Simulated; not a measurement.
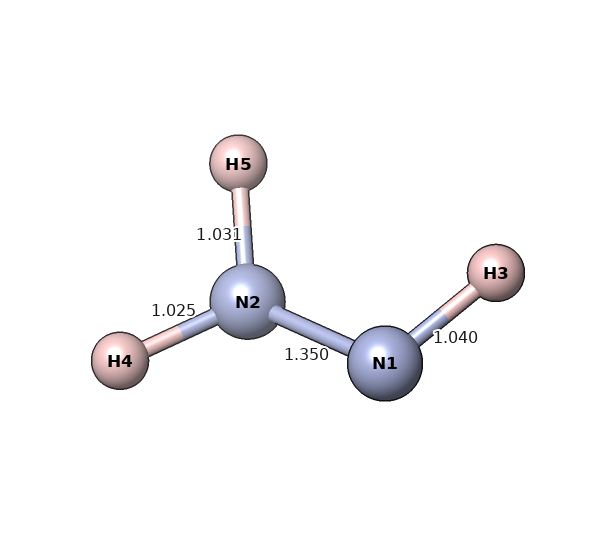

The numbers beside the sticks are distances in Å. Sticks don't show bond order. Charge 0, doublet. Computed geometry: PBE-D4/def2-SVP optimisation. No frequency run is at hand to confirm it as a minimum.

Which of the marked bonds are single, double, triple or aromatic?

N1–N2 single; N1–H3 single; N2–H4 single; N2–H5 single. This is one Lewis structure.

Give the structure as SMILES.

[NH]N

Time and hardware: the calculation behind this (5 atoms in its input) took 2.6 s of wall time on 4 threads of Arm Neoverse V1. The host was shared, so the time is rough. The program was a development build.
